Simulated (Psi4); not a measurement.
# C4H4 (1-buten-3-yne): B2PLYP/cc-pVDZ (density fitting for correlation)

Aim: the energy change on altering one bond length of C4H4 (1-buten-3-yne) at B2PLYP/cc-pVDZ (density fitting for correlation), from 2 runs. Input form: a Python script.

The calculation is run with Psi4 1.11.

1 further run of the same task is left out (set aside as unsound or not needed).

## (1) The molecule

The species is C4H4 (8 atoms), meant as a singlet with charge 0. SMILES: `C#CC=C`. Geometry: relaxed at PBE0-D4/def2-TZVP.

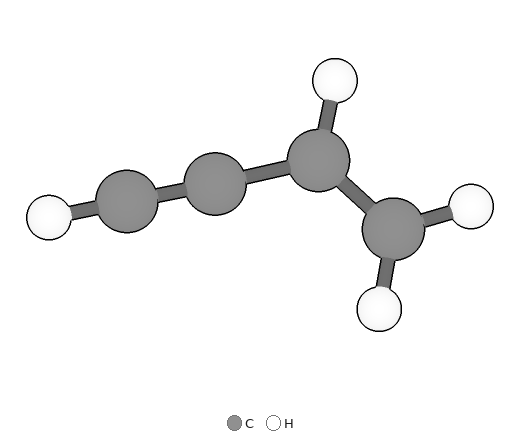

The structure, seen from a chosen angle (carbon grey, hydrogen white).

## (2) The energy at B2PLYP/cc-pVDZ (density fitting for correlation)

The input, job.py:

```python
import psi4

psi4.set_memory('2200 MB')
psi4.set_num_threads(1)
psi4.set_output_file('output.dat', False)

molecule = psi4.geometry("""
0 1
C     -2.06246599     2.98614522    -1.69005766
C     -0.65074609     1.57981104    -0.59545270
C      1.05316327    -0.01885947     0.71607392
C      0.84589811    -2.52516543     0.82000886
H     -3.32075903     4.21633803    -2.66334221
H      2.60729293     0.91791557     1.67866261
H      2.21026147    -3.64579192     1.85433155
H     -0.68264467    -3.51037415    -0.12020548
units au
symmetry c1
""")

psi4.set_options({
    'basis': 'cc-pVDZ',
    'puream': True,
    'e_convergence': 1e-09,
    'd_convergence': 1e-08,
    'scf_type': 'pk',
    'dft_radial_points': 99,
    'dft_spherical_points': 590,
    'num_frozen_docc': 4,
})

e_tot, wfn = psi4.energy("B2PLYP", return_wfn=True)
print(f'B2PLYP energy: {e_tot:.10f} Eh')
```

Run with:

```console
$ python job.py
```

output.dat:

```text
Psi4 1.11 release

   => Loading Basis Set <=

    Name: CC-PVDZ
    Role: ORBITAL
    Keyword: BASIS

         ---------------------------------------------------------
                                   SCF
                              RKS Reference
                        1 Threads,   2098 MiB Core
         ---------------------------------------------------------

  ==> Geometry <==

    Molecular point group: c1
    Full point group: C1

    Geometry (in Bohr), charge = 0, multiplicity = 1:

       Center              X                  Y                   Z               Mass
    ------------   -----------------  -----------------  -----------------  -----------------
         C           -1.890467848067     2.558989983350    -1.531733343160    12.000000000000
         C           -0.478747948067     1.152655803350    -0.437128383160    12.000000000000
         C            1.225161411933    -0.446014706650     0.874398236840    12.000000000000
         C            1.017896251933    -2.952320666650     0.978333176840    12.000000000000
         H           -3.148760888067     3.789182793350    -2.505017893160     1.007825032230
         H            2.779291071933     0.490760333350     1.836986926840     1.007825032230
         H            2.382259611933    -4.072947156650     2.012655866840     1.007825032230
         H           -0.510646528067    -3.937529386650     0.038118836840     1.007825032230

  Running in c1 symmetry.

  Rotational constants: A =      1.71864  B =      0.15913  C =      0.14565 [cm^-1]
  Rotational constants: A =  51523.66768  B =   4770.72689  C =   4366.42669 [MHz]
  Nuclear repulsion =   90.450175838232852

  Charge       = 0
  Multiplicity = 1
  Electrons    = 28
  Nalpha       = 14
  Nbeta        = 14

  ==> Algorithm <==

  SCF Algorithm Type is PK.
  DIIS enabled.
  MOM disabled.
  Fractional occupation disabled.
  Guess Type is SAD.
  Energy threshold   = 1.00e-09
  Density threshold  = 1.00e-08
  Integral threshold = 1.00e-12

  ==> Primary Basis <==

  Basis Set: CC-PVDZ
    Blend: CC-PVDZ
    Number of shells: 36
    Number of basis functions: 76
    Number of Cartesian functions: 80
    Spherical Harmonics?: true
    Max angular momentum: 2

  ==> DFT Potential <==

   => LibXC <=

    Version 7.1.2

   => Composite Functional: B2PLYP <=

    B2PLYP Double Hybrid Exchange-Correlation Functional

    Deriv               =              1
    GGA                 =           TRUE
    Meta                =          FALSE

    Exchange Hybrid     =           TRUE
    MP2 Hybrid          =           TRUE

   => Exchange Functionals <=

    0.4700     XC_GGA_X_B88

   => Exact (HF) Exchange <=

    0.5300               HF

   => Correlation Functionals <=

    0.7300     XC_GGA_C_LYP

   => MP2 Correlation <=

    0.2700       MP2

   => LibXC Density Thresholds  <==

    XC_GGA_C_LYP:  1.00E-14
    XC_GGA_X_B88:  1.00E-15

   => Molecular Quadrature <=

    Radial Scheme          =       TREUTLER
    Pruning Scheme         =           NONE
    Nuclear Scheme         =       TREUTLER

    Blocking Scheme        =         OCTREE
    BS radius alpha        =              1
    Pruning alpha          =              1
    Radial Points          =             99
    Spherical Points       =            590
    Total Points           =         442402
    Total Blocks           =           3165
    Max Points             =            256
    Max Functions          =             76
    Weights Tolerance      =       1.00E-15

  ==> Integral Setup <==

  Using in-core PK algorithm.
   Calculation information:
      Number of atoms:                   8
      Number of AO shells:              36
      Number of primitives:            108
      Number of atomic orbitals:        80
      Number of basis functions:        76

      Integral cutoff                 1.00e-12
      Number of threads:                 1

  Performing in-core PK
  Using 8564402 doubles for integral storage.
  We computed 215533 shell quartets total.
  Whereas there are 222111 unique shell quartets.

  ==> DiskJK: Disk-Based J/K Matrices <==

    J tasked:                  Yes
    K tasked:                  Yes
    wK tasked:                  No
    Memory [MiB]:              705
    Schwarz Cutoff:          1E-12

  Cached 100.0% of DFT collocation blocks in 0.848 [GiB].

  Minimum eigenvalue in the overlap matrix is 2.8930550519E-04.
  Reciprocal condition number of the overlap matrix is 5.9133931650E-05.
    Using symmetric orthogonalization.

  ==> Pre-Iterations <==

  SCF Guess: Superposition of Atomic Densities via on-the-fly atomic UHF (no occupation information).

   -------------------------
    Irrep   Nso     Nmo
   -------------------------
     A         76      76
   -------------------------
    Total      76      76
   -------------------------

  ==> Iterations <==

                        Total Energy        Delta E     RMS |[F,P]|

   @RKS iter SAD:  -153.55412508014678   -1.53554e+02   0.00000e+00
   @RKS iter   1:  -154.25839728724463   -7.04272e-01   6.15537e-03 DIIS/ADIIS
   @RKS iter   2:  -154.34208993509998   -8.36926e-02   4.00186e-03 DIIS/ADIIS
   @RKS iter   3:  -154.39316318771876   -5.10733e-02   8.83297e-04 DIIS/ADIIS
   @RKS iter   4:  -154.39532631824801   -2.16313e-03   2.58374e-04 DIIS/ADIIS
   @RKS iter   5:  -154.39553337734574   -2.07059e-04   3.71834e-05 DIIS
   @RKS iter   6:  -154.39553735294973   -3.97560e-06   1.51133e-05 DIIS
   @RKS iter   7:  -154.39553814052971   -7.87580e-07   3.53752e-06 DIIS
   @RKS iter   8:  -154.39553819136319   -5.08335e-08   9.68067e-07 DIIS
   @RKS iter   9:  -154.39553819784061   -6.47742e-09   3.76388e-07 DIIS
   @RKS iter  10:  -154.39553819952712   -1.68652e-09   1.13169e-07 DIIS
   @RKS iter  11:  -154.39553819972690   -1.99776e-10   1.47888e-08 DIIS
   @RKS iter  12:  -154.39553819972986   -2.95586e-12   2.41822e-09 DIIS
  Energy and wave function converged.

  ==> Post-Iterations <==

   Electrons on quadrature grid:
      Ntotal   =   27.9999999996 ; deviation = -4.333e-10

    Orbital Energies [Eh]
    ---------------------

    Doubly Occupied:

       1A    -10.654868     2A    -10.640629     3A    -10.632537
       4A    -10.626398     5A     -0.928412     6A     -0.848897
       7A     -0.714280     8A     -0.609840     9A     -0.568719
      10A     -0.522179    11A     -0.448363    12A     -0.393199
      13A     -0.327728    14A     -0.288025

    Virtual:

      15A      0.027766    16A      0.097700    17A      0.137903
      18A      0.153981    19A      0.156712    20A      0.192306
      21A      0.193827    22A      0.333978    23A      0.360837
      24A      0.417099    25A      0.462131    26A      0.532695
      27A      0.535992    28A      0.569123    29A      0.593107
      30A      0.631065    31A      0.654546    32A      0.661506
      33A      0.723964    34A      0.737474    35A      0.744921
      36A      0.775756    37A      0.827034    38A      0.845081
      39A      0.955966    40A      1.008740    41A      1.053317
      42A      1.055980    43A      1.059610    44A      1.130099
      45A      1.162791    46A      1.164756    47A      1.191443
      48A      1.246287    49A      1.352787    50A      1.431468
      51A      1.439550    52A      1.516620    53A      1.527428
      54A      1.558310    55A      1.584996    56A      1.661165
      57A      1.683437    58A      1.717824    59A      1.815489
      60A      1.823093    61A      1.834062    62A      1.901276
      63A      2.059728    64A      2.064146    65A      2.147346
      66A      2.161213    67A      2.232717    68A      2.337500
      69A      2.410671    70A      2.550405    71A      2.572266
      72A      2.710953    73A      2.789545    74A      2.926343
      75A      3.236498    76A      3.381943

    Final Occupation by Irrep:
              A
    DOCC [    14 ]
    NA   [    14 ]
    NB   [    14 ]

  @RKS Final Energy:  -154.39553819972986

   => Energetics <=

    Nuclear Repulsion Energy =             90.4501758382328518
    One-Electron Energy =                -385.3213787910713677
    Two-Electron Energy =                 151.5345743682015325
    DFT Exchange-Correlation Energy =     -11.0589096150928494
    Empirical Dispersion Energy =           0.0000000000000000
    VV10 Nonlocal Energy =                  0.0000000000000000
    Total Energy =                       -154.3955381997298559

Computation Completed

Properties will be evaluated at   0.000000,   0.000000,   0.000000 [a0]

Properties computed using the SCF density matrix

 Multipole Moments:

 ------------------------------------------------------------------------------------
     Multipole            Electronic (a.u.)      Nuclear  (a.u.)        Total (a.u.)
 ------------------------------------------------------------------------------------

 L = 1.  Multiply by 2.5417464519 to convert [e a0] to [Debye]
 Dipole X            :         -0.6671968            0.7451945            0.0779976
 Dipole Y            :          1.7211323           -1.8506709           -0.1295386
 Dipole Z            :         -0.6204068            0.6859619            0.0655551
 Magnitude           :                                                    0.1648070

 ------------------------------------------------------------------------------------

	total time  =         24 seconds =       0.40 minutes

   => Loading Basis Set <=

    Name: (CC-PVDZ AUX)
    Role: RIFIT
    Keyword: DF_BASIS_MP2

	 --------------------------------------------------------
	                          DF-MP2
	      2nd-Order Density-Fitted Moller-Plesset Theory
	              RMP2 Wavefunction,   1 Threads

	 --------------------------------------------------------

   => Auxiliary Basis Set <=

  Basis Set: (CC-PVDZ AUX)
    Blend: CC-PVDZ-RI
    Number of shells: 96
    Number of basis functions: 280
    Number of Cartesian functions: 324
    Spherical Harmonics?: true
    Max angular momentum: 3

	 --------------------------------------------------------
	                 NBF =    76, NAUX =   280
	 --------------------------------------------------------
	   CLASS    FOCC     OCC    AOCC    AVIR     VIR    FVIR
	   PAIRS       4      14      10      62      62       0
	 --------------------------------------------------------

	-----------------------------------------------------------
	 ==================> DF-MP2 Energies <====================
	-----------------------------------------------------------
	 Reference Energy          =    -154.3955381997298559 [Eh]
	 Singles Energy            =      -0.0000000000000000 [Eh]
	 Same-Spin Energy          =      -0.1594775487461483 [Eh]
	 Opposite-Spin Energy      =      -0.4810501879487256 [Eh]
	 Correlation Energy        =      -0.6405277366948738 [Eh]
	 Total Energy              =    -155.0360659364247340 [Eh]
	-----------------------------------------------------------
	 ================> DF-SCS-MP2 Energies <==================
	-----------------------------------------------------------
	 SCS Same-Spin Scale       =       0.3333333333333333 [-]
	 SCS Opposite-Spin Scale   =       1.2000000000000000 [-]
	 SCS Same-Spin Energy      =      -0.0531591829153828 [Eh]
	 SCS Opposite-Spin Energy  =      -0.5772602255384707 [Eh]
	 SCS Correlation Energy    =      -0.6304194084538535 [Eh]
	 SCS Total Energy          =    -155.0259576081837167 [Eh]
	-----------------------------------------------------------

    B2PLYP Energy Summary
    ---------------------
    DFT Reference Energy                  =  -154.3955381997298559
    Scaled MP2 Correlation                =    -0.1729424889076160
    @Final double-hybrid DFT total energy =  -154.5684806886374645

	total time  =          0 seconds =       0.00 minutes
```

Standard output:

```text
B2PLYP energy: -154.5684806886 Eh
```

Wall time 27 s (1 thread of Intel Xeon at 2.50GHz (Skylake/Cascade Lake), shared host); peak memory 1.2 GiB.

(Part 1 of 2 ends here.)
